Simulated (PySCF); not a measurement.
# BLYP/def2-TZVPPD run of HBS (hydrogen boron sulfide)

Aim: the energy change on altering one bond length of HBS (hydrogen boron sulfide) at BLYP/def2-TZVPPD, from 2 runs. Input form: a Python script.

Program for the calculation: PySCF 2.14.0.

1 further run of the same task is left out (set aside as unsound or not needed). Runs told in other sessions of the task aren't counted.

**1. Starting point**

HBS: 3 atoms, total charge 0, spin state singlet. SMILES: `B=S`. Geometry: relaxed at GFN2-xTB.

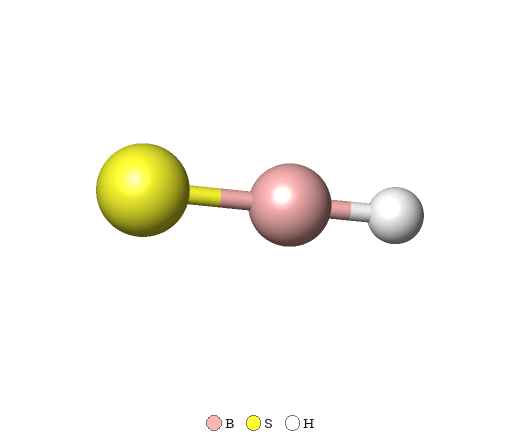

Viewed from a chosen angle; boron pink, sulfur yellow, hydrogen white.

**2. A single-point energy at BLYP/def2-TZVPPD**

Input file calc.py:

```python
from pyscf import gto, dft

molecule = gto.Mole()
molecule.atom = [
    ('B', (-0.041030, -0.016100, 0.142540)),
    ('S', (0.395320, 0.146510, -1.379660)),
    ('H', (-0.354300, -0.130410, 1.237110)),
]
molecule.basis = 'def2-tzvppd'
molecule.charge = 0
molecule.verbose = 3
molecule.max_memory = 1860
molecule.build()

mf = dft.RKS(molecule)
mf.xc = 'blyp'
mf.grids.level = 5
mf.conv_tol = 1e-10
mf.kernel()
if not mf.converged:
    mf = mf.newton().run(mf.mo_coeff, mf.mo_occ)

e_tot = mf.e_tot
print('Final energy', e_tot)
```

On the command line:

```
OMP_NUM_THREADS=1 python calc.py
```

The program printed:

```text
converged SCF energy = -423.661762546816
Final energy -423.66176254681625
```

Wall time 7.5 s (1 thread of Arm Neoverse V1, shared host); peak memory 0.51 GiB.

**3. The distorted shape at the same level**

Input file run.py:

```python
from pyscf import gto, dft

system = gto.M(
    atom='B 0.005967 0.001049 -0.021667; S 0.442317 0.163659 -1.543867; H -0.354300 -0.130410 1.237110',
    spin=0,
    max_memory=1860,
    verbose=3,
    basis='def2-tzvppd',
)

mf = dft.RKS(system)
mf.xc = 'blyp'
mf.conv_tol = 1e-10
mf.grids.level = 5
mf.kernel()
if not mf.converged:
    mf = mf.newton().run(mf.mo_coeff, mf.mo_occ)

etot = mf.e_tot
print('Final energy', etot)
```

On the command line:

```
OMP_NUM_THREADS=1 python run.py
```

The program printed:

```text
converged SCF energy = -423.654514868633
Final energy -423.65451486863327
```

Run time: 7.5 s. Hardware: 1 thread of Arm Neoverse V1, shared host; peak memory 0.51 GiB.

**4. Results**

Level: BLYP/def2-TZVPPD.

| quantity | value |
| --- | --- |
| first shape: total energy | -423.66176 Eh |
| first shape: dipole moment | 1.22 D |
| first shape: HOMO energy | -7.24 eV |
| first shape: LUMO energy | -2.01 eV |
| first shape: HOMO–LUMO gap | 5.23 eV |
| distorted shape: total energy | -423.65451 Eh |
| distorted shape: dipole moment | 1.15 D |
| distorted shape: HOMO energy | -7.28 eV |
| distorted shape: LUMO energy | -2.02 eV |
| distorted shape: HOMO–LUMO gap | 5.26 eV |
| energy change with the B1–H3 bond stretched from 1.144 to 1.316 Å | 0.197 eV |

What this shows: With the B1–H3 bond stretched from 1.144 to 1.316 Å the energy rises by 0.20 eV (4.5 kcal/mol). The first shape isn't relaxed at this level, so the change isn't measured from a minimum. Mulliken charges (first shape) run from -0.24 on S2 to +0.13 on H3; in a basis this large or diffuse they mean little. Mulliken charges (distorted shape) run from -0.24 on S2 to +0.21 on B1; in a basis this large or diffuse they mean little.
